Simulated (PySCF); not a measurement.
**NMR shielding calculation, with input and output: C4H7NO**

The run: NMR shielding calculation of C4H7NO. Method and program: GIAO KT2/pcSseg-1 NMR shielding, non-relativistic, gas phase (PySCF 2.14.0).

The geometry comes from this level: GFN2-xTB. Figures and captions count atoms from 1; the log counts them from 0 in places.

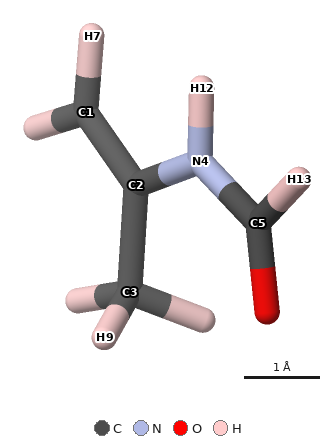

Figure 1. The input geometry (stick view, seen at a tilt; atoms are numbered from 1 in the order of the input).

**Summary**

- outcome: converged
- total energy: −291.290033 hartree
- HOMO: −5.61 eV
- LUMO: −1.17 eV
- dipole moment: 2.77 D
- isotropic shielding, C: 38.4 to 161.3 ppm
- isotropic shielding, N: 95.0 ppm
- isotropic shielding, O: −77.7 ppm
- isotropic shielding, H: 23.6 to 29.9 ppm
- hardware: 1 CPU thread, shared host
- wall time: 30 s
- peak memory: 0.63 GiB

**Notes**

Settings noted for this run: KT2/pcSseg-1.

**Input**
```
{"job": {"kind": "nmr", "xc": "KT2", "basis": "pcSseg-1", "pop": false}, "charge": 0, "multiplicity": 1}
C     -0.935103     1.363978     0.836010
C     -0.363369     0.344645     0.202965
C     -1.127472    -0.708576    -0.526315
N      1.035942     0.235709     0.210250
C      1.820013    -0.709590    -0.362384
O      1.472572    -1.663484    -1.007283
H     -0.360581     2.112093     1.355550
H     -2.001684     1.480504     0.852664
H     -0.910609    -1.689850    -0.109288
H     -0.832215    -0.732469    -1.573256
H     -2.193452    -0.512578    -0.455408
H      1.502838     0.974799     0.717588
H      2.888734    -0.494695    -0.158822
```

The first line tells a small driver script what to run in PySCF; the rest is the geometry in Å.

Launched with:
```bash
OMP_NUM_THREADS=1 python <driver script> task.json out
```

**What the program printed**
```
coarse grid: 10832 points
cycle   1  E = -291.0559810638  dE =  8.818e-01  |g| = 9.879e-01  |ddm| = 3.231e+00
cycle   2  E = -289.0839683182  dE =  1.972e+00  |g| = 2.888e+00  |ddm| = 4.772e+00
cycle   3  E = -291.1973337264  dE = -2.113e+00  |g| = 4.790e-01  |ddm| = 4.520e+00
cycle   4  E = -291.2409714354  dE = -4.364e-02  |g| = 2.830e-01  |ddm| = 6.938e-01
cycle   5  E = -291.2594325427  dE = -1.846e-02  |g| = 9.023e-02  |ddm| = 2.778e-01
cycle   6  E = -291.2612424470  dE = -1.810e-03  |g| = 4.126e-02  |ddm| = 1.110e-01
cycle   7  E = -291.2616786185  dE = -4.362e-04  |g| = 1.204e-02  |ddm| = 4.197e-02
cycle   8  E = -291.2617111745  dE = -3.256e-05  |g| = 2.632e-03  |ddm| = 1.015e-02
cycle   9  E = -291.2617126170  dE = -1.442e-06  |g| = 5.755e-04  |ddm| = 2.616e-03
final grid: 104640 points
cycle  10  E = -291.2899946141  dE = -2.149e-04  |g| = 1.236e-02  |ddm| = 4.550e-02
cycle  11  E = -291.2899570556  dE =  3.756e-05  |g| = 1.695e-02  |ddm| = 2.443e-02
cycle  12  E = -291.2900246190  dE = -6.756e-05  |g| = 6.209e-03  |ddm| = 1.729e-02
cycle  13  E = -291.2900326229  dE = -8.004e-06  |g| = 8.765e-04  |ddm| = 5.304e-03
cycle  14  E = -291.2900327410  dE = -1.181e-07  |g| = 5.003e-04  |ddm| = 1.080e-03
cycle  15  E = -291.2900327971  dE = -5.613e-08  |g| = 1.279e-04  |ddm| = 4.367e-04
cycle  16  E = -291.2900328009  dE = -3.840e-09  |g| = 4.898e-05  |ddm| = 1.654e-04
cycle  17  E = -291.2900328017  dE = -7.199e-10  |g| = 6.212e-06  |ddm| = 5.942e-05
```

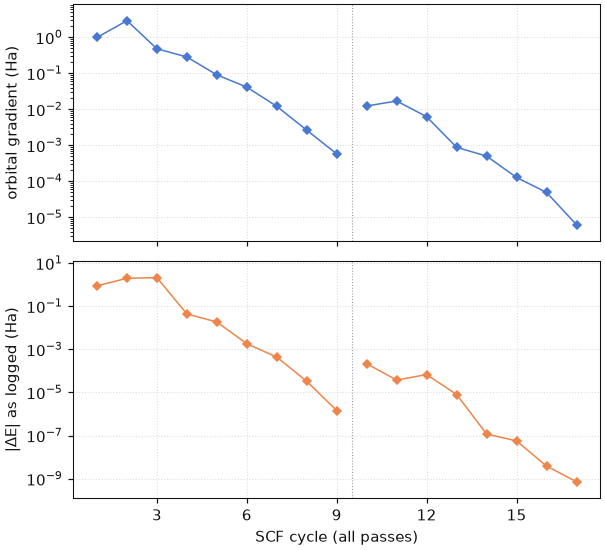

Figure 2. Convergence of the self-consistent field: orbital gradient and size of the energy change against the SCF cycle. The dotted line marks the change from a coarse to the final integration grid. The first 9 cycles use a coarse grid, the final grid takes over at cycle 10, and the field converges after 17 cycles in all.

```
converged SCF energy = -291.2900328017

GIAO shielding tensors (ppm)
atom      isotropic    diamagn.    paramagn.     s11        s22        s33       span
  0 C       98.423     255.308    -156.885     21.731    128.875    144.664    122.933
  1 C       44.369     256.442    -212.073    -58.241     57.467    133.882    192.123
  2 C      161.301     248.682     -87.381    149.478    156.734    177.690     28.213
  3 N       94.984     332.311    -237.327    -14.085    125.008    174.028    188.113
  4 C       38.436     245.342    -206.906    -51.831     80.693     86.446    138.277
  5 O      -77.737     402.933    -480.670   -374.686   -178.010    319.485    694.171
  6 H       27.579      32.171      -4.591     25.158     26.020     31.559      6.401
  7 H       27.694      31.421      -3.728     25.716     25.941     31.424      5.708
  8 H       28.763      30.229      -1.467     24.743     27.827     33.718      8.975
  9 H       28.762      30.218      -1.455     24.752     27.809     33.726      8.975
 10 H       29.875      29.988      -0.113     25.852     29.124     34.648      8.796
 11 H       25.935      35.567      -9.632     22.882     27.372     27.550      4.668
 12 H       23.575      26.342      -2.767     19.052     23.773     27.899      8.847
```

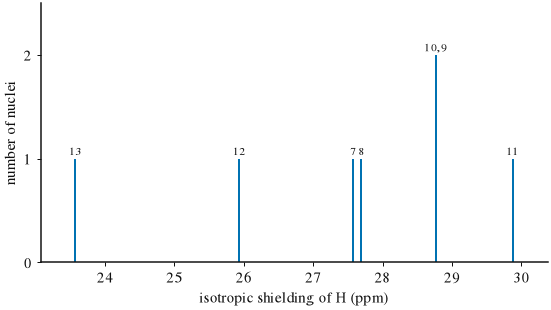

Figure 3. Isotropic shieldings of the hydrogen nuclei in this fixed geometry, labelled by atom number; shielding grows to the right, so chemical shift grows to the left. The least shielded is H13 (23.6 ppm), the most shielded H11 (29.9 ppm).

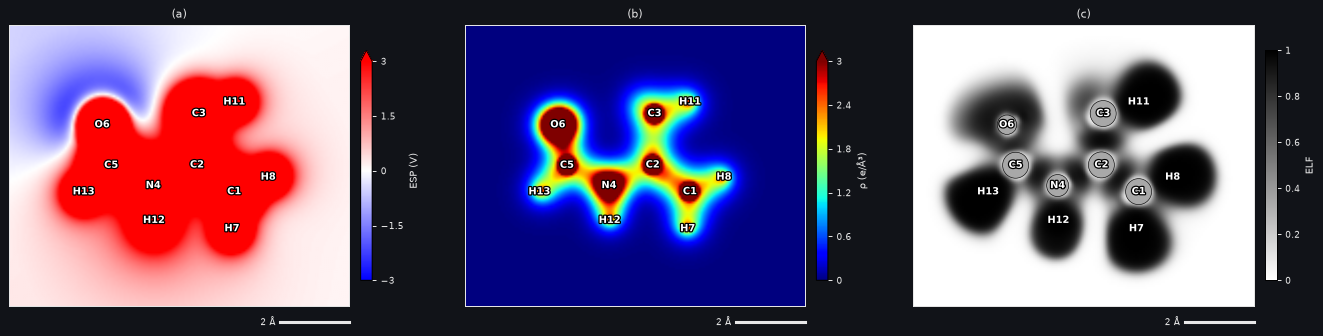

Figure 4. (a) molecular electrostatic potential; (b) electron density; (c) electron localisation function on the plane of atoms C2, C3 and H11. Grey discs, where drawn, cover atomic cores. The section cuts through C, N, O and H sites. C–O (1.20 Å): ρ at the midpoint is about 3.3 e/Å³; the ELF peaks at about 0.85 between the atoms; a double or triple bond. C–C (1.33 Å): ρ at the midpoint is about 2.3 e/Å³; the ELF peaks at about 0.95 between the atoms; a double or triple bond.

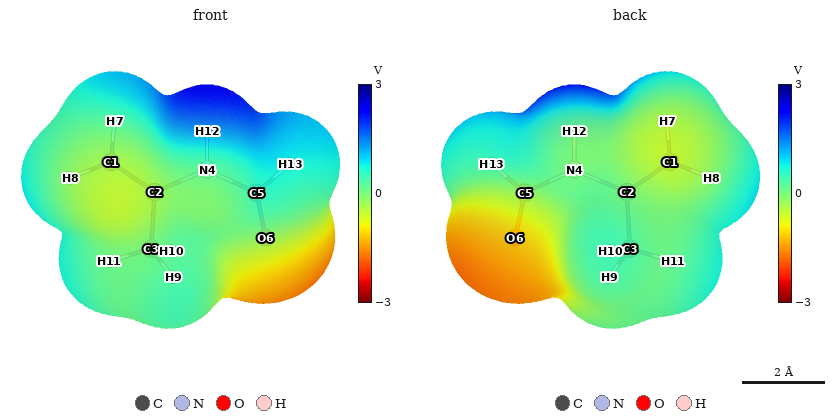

Figure 5. The molecular electrostatic potential painted on the density surface at 0.002 e/bohr³, seen at a tilt and from behind; red is negative and blue positive.

Hardware: one thread of Intel Xeon at 2.7 GHz. The machine was shared with other jobs.
